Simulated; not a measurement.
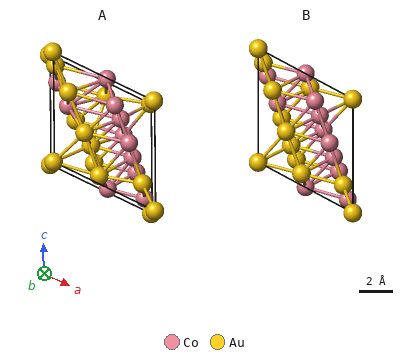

Two geometries of a crystal of CoAu (a generated structure, set up in P1) (coarse preliminary run), drawn at one scale. One is the start of a relaxation, the other its converged end. A ball-and-stick model of the cell of the calculation, seen along the b axis.

Computed with DFT PBE, scalar-relativistic, plane waves, PAW. Settings: plane-wave cutoff 420 eV; k-point mesh 2 × 2 × 2; occupations gaussian; smearing width 0.1 eV; mesh shifted by (0.5, 0.5, 0.5); collinear spin; cell and atoms relaxed; force threshold 0.04 eV/Å; at most 50 steps.

### Which of the two is the end point?

Structure A is the relaxed one. Case: elements placed on the fcc lattice at random. After 6 accepted moves (7 points after the start) the energy has fallen by 1.865 eV per cell of the calculation. Largest force component: 2 eV/Å at the start, 0.027 eV/Å at the end. Pressure: 4.66 GPa at the start and 0.12 GPa at the end. At 1 point the geometry stayed and the basis and grid were re-selected for the new cell (energy shift of 15.7 meV per cell of the calculation at most each time). A Co atom moves most relative to the cell: 0.32 Å along [−3 −1 −1]. By element the largest moves are Co 0.32 Å, Au 0.32 Å. The volume changes by +2.7 %, with a 7.233 → 7.587 Å (+4.9 %), b 7.233 → 7.419 Å (+2.6 %), c 7.233 → 7.083 Å (−2.1 %), α 106.6° → 110.2°, β 106.6° → 103.9°, γ 115.4° → 116.3°. Some distances before and after: Co–Co 2.731 → 3.430 Å, Au–Co 2.707 → 3.340 Å, Au–Au 3.826 → 3.199 Å, Au–Co 2.763 → 3.278 Å. The space group stays P1 (No. 1).

Limits of the set-up: the k-point mesh is coarse for a cell with partly filled bands.

The PBE cell relaxation behind this (20 atoms in its input) took 2.8 min of wall time on 4 threads of Intel Xeon 6975P-C (Granite Rapids), with a peak memory of 1.8 GiB. Launch command: `dft run input.yaml --threads 4 --pin off --max-ram 9216MiB --backend cpu --events-out ev --progress --plain --runs-dir out`. The host was shared, so the time is rough. The program was a development build.
